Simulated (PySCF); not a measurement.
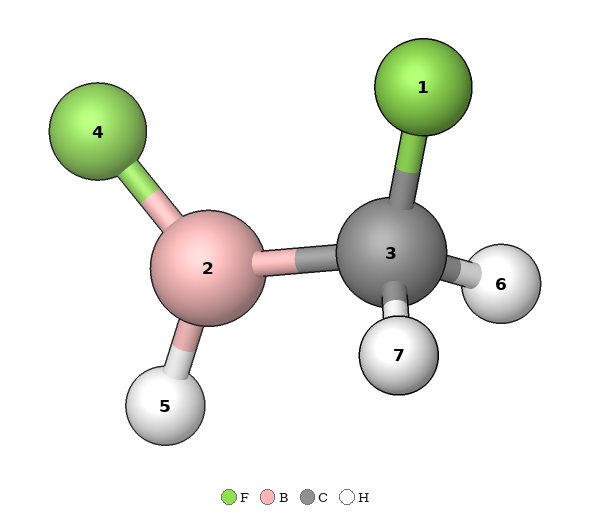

The computed structure is the end point of a PBE0-D4/def2-TZVP optimisation. No frequency run is at hand to confirm it as a minimum.

Give the bond lengths.

| bond | length (Å) |
| --- | --- |
| F1–C3 | 1.381 |
| B2–C3 | 1.564 |
| B2–F4 | 1.316 |
| B2–H5 | 1.200 |
| C3–H6 | 1.100 |
| C3–H7 | 1.100 |

Timing: the PBE0-D4/def2-TZVP run behind this (7 atoms in its input) needed 20 s (wall time) on 2 threads of AMD EPYC 9R45. The host was shared with other jobs, which can slow a run.
